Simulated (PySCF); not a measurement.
# One shape, several levels: Al2H4Se (SMILES [AlH2][AlH][SeH])

We compute a comparison of 5 runs (HF/STO-3G, HF/3-21G, B3LYP/6-31G*, BP86/def2-SVP, PBE/6-31G**) of Al2H4Se. The job is set up through a Python script.

Program for the calculation: PySCF 2.14.0.

## (1) The molecule

Al2H4Se has 7 atoms, charge 0, and is taken as a singlet. SMILES: `[AlH2][AlH][SeH]`. The coordinates come from a PBE0-D4/def2-TZVP relaxation. This is one conformer, not always the lowest.

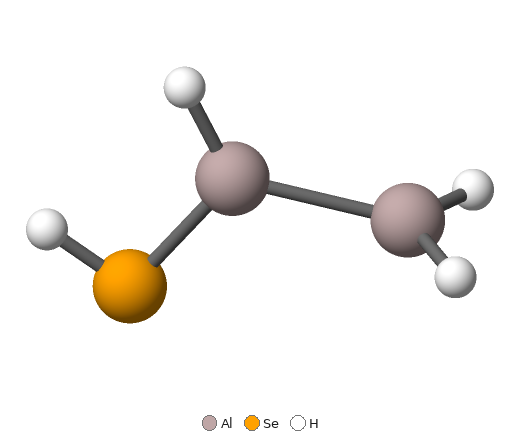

The structure, seen from a chosen angle (aluminium light grey, selenium orange, hydrogen white).

## (2) Energy and gradient at HF/STO-3G (run 1)

Contents of run.py:

```python
from pyscf import gto

mol = gto.M(
    atom=[
    ('Al', (-1.578100, 0.539600, -0.900300)),
    ('Al', (0.683400, 0.231600, 0.310300)),
    ('Se', (1.280700, -1.943000, 0.899300)),
    ('H', (-1.688000, 0.476100, -2.487900)),
    ('H', (-2.924300, 0.803000, -0.090900)),
    ('H', (1.737000, 1.353100, 0.713600)),
    ('H', (2.550600, -1.528300, 1.510400)),
],
    max_memory=1860,
    spin=0,
    verbose=4,
    basis='sto-3g',
)

calc0 = mol.RHF()
calc0.conv_tol = 1e-10
calc0.kernel()
if not calc0.converged:
    calc0 = calc0.newton().run(calc0.mo_coeff, calc0.mo_occ)

energy = calc0.e_tot
print('E(%s) = %.9f' % ('HF', energy))
grad = calc0.nuc_grad_method().kernel()
dip = calc0.dip_moment()
pop, q = calc0.mulliken_pop()
```

The run is started by

```console
$ OMP_NUM_THREADS=1 python run.py
```

The log of the run:

```text
PySCF version 2.14.0

[... 59 lines left out ...]
converged SCF energy = -2853.91483867335
[... 14 lines left out ...]
Dipole moment(X, Y, Z, Debye): -0.19058,  2.78685, -0.45835
[... 48 lines left out ...]
charge of    6H =     -0.03681
```

Run time: 4.5 s. Hardware: 1 thread of Intel Xeon at 2.70GHz, shared host; peak memory 0.12 GiB.

## (3) Energy and gradient at HF/3-21G (run 2)

Contents of geometry.xyz:

```xyz
7
Al2H4Se
Al    -1.578100     0.539600    -0.900300
Al     0.683400     0.231600     0.310300
Se     1.280700    -1.943000     0.899300
H     -1.688000     0.476100    -2.487900
H     -2.924300     0.803000    -0.090900
H      1.737000     1.353100     0.713600
H      2.550600    -1.528300     1.510400
```

Contents of input.py:

```python
import pyscf.grad
from pyscf import gto, scf

mol = gto.M(
    atom='geometry.xyz',
    max_memory=1860,
    charge=0,
    verbose=3,
    basis='3-21g',
)

mf = scf.RHF(mol)
mf.conv_tol = 1e-10
mf.kernel()
if not mf.converged:
    mf = mf.newton().run(mf.mo_coeff, mf.mo_occ)

energy = mf.e_tot
print('E = %.10f Eh' % energy)
grad = mf.Gradients().kernel()
dip = mf.dip_moment()
pop, q = mf.mulliken_pop()
```

The run is started by

```console
$ OMP_NUM_THREADS=1 python input.py
```

The log of the run:

```text
converged SCF energy = -2871.97273222949
E = -2871.9727322295 Eh
--------------- RHF gradients ---------------
         x                y                z
0 Al    -0.0028242166    -0.0002792976    -0.0014196048
1 Al     0.0107204346    -0.0134083410     0.0072799326
2 Se    -0.0062781682     0.0105730824    -0.0046427812
3 H     0.0003553853     0.0000990969     0.0035721598
4 H     0.0030890342    -0.0006157491    -0.0017182380
5 H    -0.0023918236    -0.0011538258    -0.0010909513
6 H    -0.0026706457     0.0047850342    -0.0019805171
----------------------------------------------
Dipole moment(X, Y, Z, Debye):  0.08070,  1.78094, -0.18691
 ** Mulliken pop  **
pop of  0 Al 1s           1.99892
pop of  0 Al 2s           1.98316
pop of  0 Al 3s           0.68083
pop of  0 Al 4s           0.41582
pop of  0 Al 2px          1.96395
pop of  0 Al 2py          1.95295
pop of  0 Al 2pz          1.96473
pop of  0 Al 3px          0.54192
pop of  0 Al 3py          0.06802
pop of  0 Al 3pz          0.52449
pop of  0 Al 4px          0.15409
pop of  0 Al 4py         -0.00020
pop of  0 Al 4pz          0.17313
pop of  1 Al 1s           1.99892
pop of  1 Al 2s           1.98358
pop of  1 Al 3s           0.70080
pop of  1 Al 4s           0.40745
pop of  1 Al 2px          1.96231
pop of  1 Al 2py          1.96172
pop of  1 Al 2pz          1.95628
pop of  1 Al 3px          0.50386
pop of  1 Al 3py          0.45676
pop of  1 Al 3pz          0.21591
pop of  1 Al 4px          0.21452
pop of  1 Al 4py          0.02362
pop of  1 Al 4pz          0.11923
pop of  2 Se 1s           1.99983
pop of  2 Se 2s           1.99723
pop of  2 Se 3s           2.00058
pop of  2 Se 4s           0.74608
pop of  2 Se 5s           1.22916
pop of  2 Se 2px          1.99734
pop of  2 Se 2py          1.99750
pop of  2 Se 2pz          1.99759
pop of  2 Se 3px          1.98705
pop of  2 Se 3py          1.98866
pop of  2 Se 3pz          1.98907
pop of  2 Se 4px          0.60860
pop of  2 Se 4py          0.69051
pop of  2 Se 4pz          0.70368
pop of  2 Se 5px          0.57816
pop of  2 Se 5py          0.89162
pop of  2 Se 5pz          0.97030
pop of  2 Se 3dxy         1.99911
pop of  2 Se 3dyz         1.99953
pop of  2 Se 3dz^2        1.99939
pop of  2 Se 3dxz         1.99871
pop of  2 Se 3dx2-y2      1.99850
pop of  3 H 1s            0.39452
pop of  3 H 2s            0.84715
pop of  4 H 1s            0.39452
pop of  4 H 2s            0.84722
pop of  5 H 1s            0.39454
pop of  5 H 2s            0.83357
pop of  6 H 1s            0.41257
pop of  6 H 2s            0.58091
 ** Mulliken atomic charges  **
charge of    0Al =      0.57819
charge of    1Al =      0.49504
charge of    2Se =     -0.36823
charge of    3H =     -0.24168
charge of    4H =     -0.24174
charge of    5H =     -0.22811
charge of    6H =      0.00652
```

Wall time 4.8 s (1 thread of Intel Xeon at 2.70GHz, shared host); peak memory 0.13 GiB.

Run 3 isn't shown in full; the table further down has it.

## (4) Energy and forces at BP86/def2-SVP (run 4)

Edit geometry.xyz of step 3 so:

```diff
@@ -1,3 +1,3 @@
 7
-Al2H4Se
+
 Al    -1.578100     0.539600    -0.900300
```

Contents of input.py:

```python
import pyscf.grad
from pyscf import gto, dft

molecule = gto.M(
    atom='geometry.xyz',
    basis='def2-svp',
    max_memory=1860,
    charge=0,
    verbose=3,
)

calc0 = dft.RKS(molecule)
calc0.xc = 'bp86'
calc0.grids.level = 5
calc0.conv_tol = 1e-10
calc0.kernel()
if not calc0.converged:
    calc0 = calc0.newton().run(calc0.mo_coeff, calc0.mo_occ)

etot = calc0.e_tot
print('E(%s) = %.9f' % ('BP86', etot))
grad = calc0.Gradients().kernel()
calc0.analyze()
```

The run is started by

```console
$ OMP_NUM_THREADS=1 python input.py
```

The log of the run:

```text
converged SCF energy = -2888.69086753689
[... 22 lines left out ...]
MO #11  energy= -5.52713488939197  occ= 2
[... 10 lines left out ...]
MO #22  energy= -1.97135642060662  occ= 2
[... 10 lines left out ...]
MO #33  energy= -0.113698584373202 occ= 0
[... 10 lines left out ...]
MO #44  energy= 0.22170921075176   occ= 0
[... 10 lines left out ...]
MO #55  energy= 0.431639993910989  occ= 0
[... 10 lines left out ...]
MO #66  energy= 0.658306040681317  occ= 0
[... 10 lines left out ...]
MO #77  energy= 1.49928245282606   occ= 0
[... 10 lines left out ...]
MO #88  energy= 3.20656298188366   occ= 0
[... 8 lines left out ...]
Dipole moment(X, Y, Z, Debye):  0.30818,  0.62188,  0.07969
```

It took 35 s on 1 thread of Intel Xeon at 2.70GHz, shared host; peak memory 0.86 GiB.

## (5) Energy and gradient at PBE/6-31G(d,p) (spherical functions) (run 5)

Contents of calc.py:

```python
# [AlH2][AlH][SeH]
import pyscf.grad
from pyscf import gto, dft

mol = gto.M(
    atom='''
Al    -1.578100     0.539600    -0.900300
Al     0.683400     0.231600     0.310300
Se     1.280700    -1.943000     0.899300
H     -1.688000     0.476100    -2.487900
H     -2.924300     0.803000    -0.090900
H      1.737000     1.353100     0.713600
H      2.550600    -1.528300     1.510400
''',
    verbose=4,
    spin=0,
    basis='6-31g**',
    charge=0,
    max_memory=1860,
)

mf = dft.RKS(mol, xc='pbe')
mf.grids.level = 5
mf.conv_tol = 1e-10
mf.kernel()
if not mf.converged:
    mf = mf.newton().run(mf.mo_coeff, mf.mo_occ)

etot = mf.e_tot
print('E = %.10f Eh' % etot)
grad = mf.Gradients().kernel()
dip = mf.dip_moment()
pop, q = mf.mulliken_pop()
```

The run is started by

```console
$ OMP_NUM_THREADS=1 python calc.py
```

The log of the run:

```text
PySCF version 2.14.0

[... 78 lines left out ...]
converged SCF energy = -2887.84912040802
[... 15 lines left out ...]
Dipole moment(X, Y, Z, Debye):  0.27896,  0.83506,  0.03767
[... 96 lines left out ...]
charge of    6H =      0.09758
```

Wall time 41 s (1 thread of Intel Xeon at 2.70GHz, shared host); peak memory 0.86 GiB.

## (6) All runs side by side

```
run                               level  Cartesian functions  integration grid   energy (Eh)  dipole moment (D)  HOMO energy (eV)  LUMO energy (eV)  wall time
  1                           HF/STO-3G                   no                 –  -2853.914839               2.83             -6.18              8.31      4.5 s
  2                            HF/3-21G                   no                 –  -2871.972732               1.79             -9.47              0.32      4.8 s
  3  B3LYP/6-31G* (Cartesian functions)                  yes                 5  -2888.584446               1.03             -6.90             -2.40       46 s
  4                       BP86/def2-SVP                   no                 5  -2888.690868               0.70             -6.22             -3.09       35 s
  5   PBE/6-31G** (spherical functions)                   no                 5  -2887.849120               0.88             -6.07             -2.98       41 s
```

## (7) Summary of results

```
                       quantity           value
            run 5: total energy  -2887.84912 Eh
           run 5: dipole moment          0.88 D
             run 5: HOMO energy        -6.07 eV
             run 5: LUMO energy        -2.98 eV
           run 5: HOMO–LUMO gap         3.09 eV
run 5: largest force on an atom      0.378 eV/Å
```

In words: The dipole moment (its size) runs from 0.70 D (BP86/def2-SVP) to 2.83 D (HF/STO-3G). The two ends differ in method and basis. The HOMO–LUMO gap runs from 3.09 eV (PBE/6-31G**) to 14.49 eV (HF/STO-3G). Totals of different functionals can't be ranked against each other. In run 1 the basis is minimal, so the values are rough. All runs together took 2.2 min, the longest 46 s.
